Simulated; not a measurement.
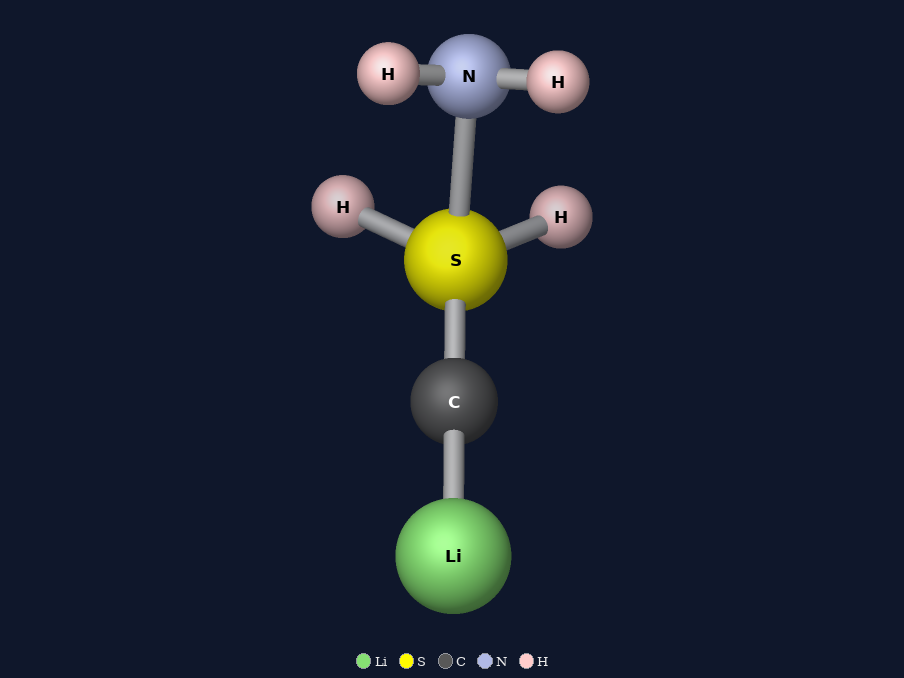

Ball-and-stick drawing of a structure.

The geometry was computed by an optimisation with PBE-D4/def2-SVP. No frequency run is at hand to confirm it as a minimum.

Describe the molecule.

It has 8 atoms: 1 carbon, 4 hydrogen, 1 lithium, 1 nitrogen and 1 sulfur (CH4LiNS). The point group is Cs. Coordination, clear cases only: 1 C linear; 1 N trigonal pyramidal.

Run time: a run of the calculation behind this (8 atoms in its input) took 21 s (wall time) on 2 threads of Arm Neoverse V2. The host was shared with other jobs. The program was a development build.
